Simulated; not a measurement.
Run report: BSiH4O2F, single-point calculation

- system: BSiH4O2F, SMILES O[SiH2]B(O)F
- method: HF/def2-SVP, RHF

The geometry comes from this level: PBE0-D4/def2-TZVP.

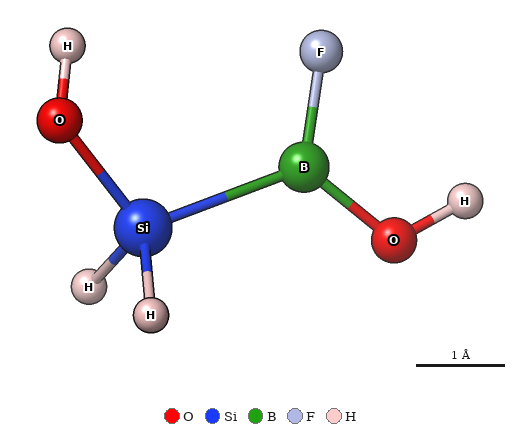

Figure 1. The input geometry (ball-and-stick view, seen at a tilt). Bond lengths as drawn: B–F 1.34 Å, B–O 1.35 Å, B–Si 2.04 Å, H–O 0.96 Å, H–Si 1.48 to 1.49 Å and O–Si 1.65 Å.

**Summary**

```tsv
quantity	value
outcome	converged
total energy	−564.950040 hartree
basis functions	94
SCF solution under orbital rotations	stable
HOMO	−11.55 eV
LUMO	3.28 eV
hardware	1 thread of Arm Neoverse V2, 24 GiB of memory available, shared host
wall time	3.3 s
peak memory	0.26 GiB
```

**The input**
```yaml
crystal:
  periodic: [false, false, false]
  atoms:
    - {symbol: O, position_ang: [1.152500, 0.650100, 1.703000]}
    - {symbol: Si, position_ang: [0.837600, -0.439800, 0.500200]}
    - {symbol: B, position_ang: [-0.701500, 0.194000, -0.670900]}
    - {symbol: O, position_ang: [-0.968000, -0.381600, -1.859000]}
    - {symbol: F, position_ang: [-1.488500, 1.196900, -0.250400]}
    - {symbol: H, position_ang: [0.401000, 1.098100, 2.092900]}
    - {symbol: H, position_ang: [2.093300, -0.579800, -0.278100]}
    - {symbol: H, position_ang: [0.493300, -1.781600, 1.056300]}
    - {symbol: H, position_ang: [-1.731300, -0.002600, -2.311100]}
basis:
  gaussian:
    orbitals: def2-SVP
magnetization:
  spin_polarized: false
  initial_magnetization: 0
output: {orbitals: {seedname: orbitals}}
accuracy: high
hamiltonian:
  xc: hf
```

Launched with:
```bash
dft run molecule.yaml --threads 1 --pin off --max-ram 3480MiB --events-out events.jsonl --progress --plain --runs-dir runs
```

**Output**
```
Functional definition: HF
  name "HF"
  exchange = exact_x
  correlation = 0
2070 factors; integrals over basis functions are off by at most 6.6e-9 eV
mean field evaluation 1: about -15368.6958 eV, gradient 4.6e1 eV
mean field evaluation 2: about -15368.7871 eV, gradient 4.6e1 eV
mean field evaluation 4: about -15373.0269 eV, gradient 3.1e0 eV
mean field evaluation 8: about -15373.0736 eV, gradient 2.6e-1 eV
mean field evaluation 16: about -15373.0738 eV, gradient 2.3e-8 eV
mean field -15373.07375649 eV, -564.9500403075 hartree, gradient 2.3e-8 eV, S^2 0.000000; 0 other end points of the search recorded, 0 dependent functions left out
reference -15373.07375649 eV, -564.9500403075 hartree; 24, 24 occupied and 70, 70 virtual orbitals, 2070 factors
Total energy: -15373.07375649 eV, -564.9500403075 hartree
```

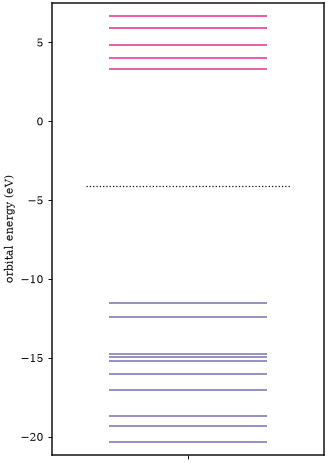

Figure 2. Orbital energies near the frontier; the dotted line parts filled from empty levels, and levels within 0.02 eV of each other stand side by side. Highest filled −11.55 eV, lowest empty 3.28 eV, 14.83 eV apart.
